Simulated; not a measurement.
# 1T-SiO₂ bilayer from above and from the side

1T-SiO₂ bilayer; a = 2.688 Å in the plane. The atoms were relaxed with PBE with D3(BJ) dispersion.

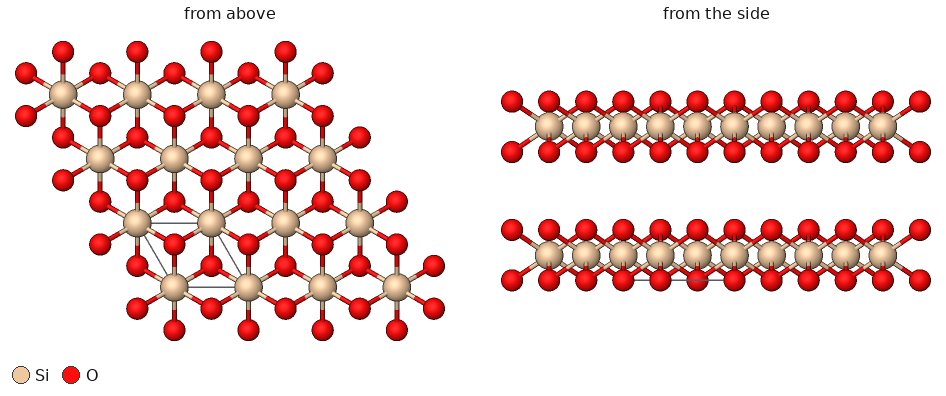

Two layers lie on one another. The gap between them, from the highest nuclei of one to the lowest of the next, measures 2.82 Å, and no bonds cross it. The closest atoms on its two sides are 3.22 Å apart. Each Si has six O neighbours, 1.79–1.81 Å away, at the corners of a distorted octahedron. Seen from above, the upper and lower neighbours of Si show at different places, turned by about 60°, which tells the octahedron from a prism.

Run time: 66 s on 4 threads of Arm Neoverse N1, shared host (relaxation of atoms, PBE-D3(BJ), SiO2, 6 atoms, charge +0.09383, k-mesh 24×24×1, cutoff 420 eV).
